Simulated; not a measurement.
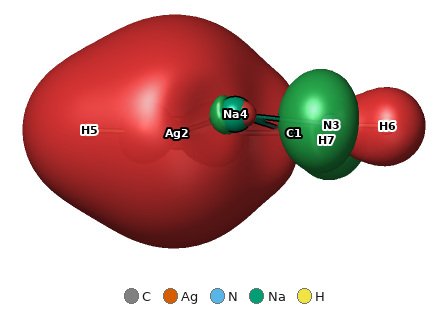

CH3AgNNa. The HOMO−1 at ±0.06 Å⁻³ᐟ² (green and red are the two phases), seen from one side.

Geometry: PBE0-D3(BJ)/def2-SVP; core potentials replace the inner electrons of Ag.

These are results of an electronic-structure code, isolated molecule in a Gaussian basis; Kohn-Sham density functional theory, functional PBE0, not measurements.

```xyz
7

C    -2.0208   -1.3944    2.4194
Ag   -1.0077   -0.4367    0.7932
N    -1.9046   -2.6640    2.6564
Na   -0.5116   -3.0851    0.9543
H    -0.0928   -0.0499   -0.5289
H    -2.4464   -2.9857    3.4677
H    -2.6833   -0.8329    3.1181
```

> Where does this orbital lie, and at what energy?

Its weight (Hirshfeld) is mainly on Ag2 (about 65 %), H5 (about 15 %), Na4 (about 5 %), N3 (about 5 %) and C1 (about 5 %). Its energy is −6.17 eV.

Timing: the run behind this (7 atoms in its input) needed 6 s of wall time on 2 threads of Arm Neoverse V1. The host was shared with other jobs. The program was a development build.
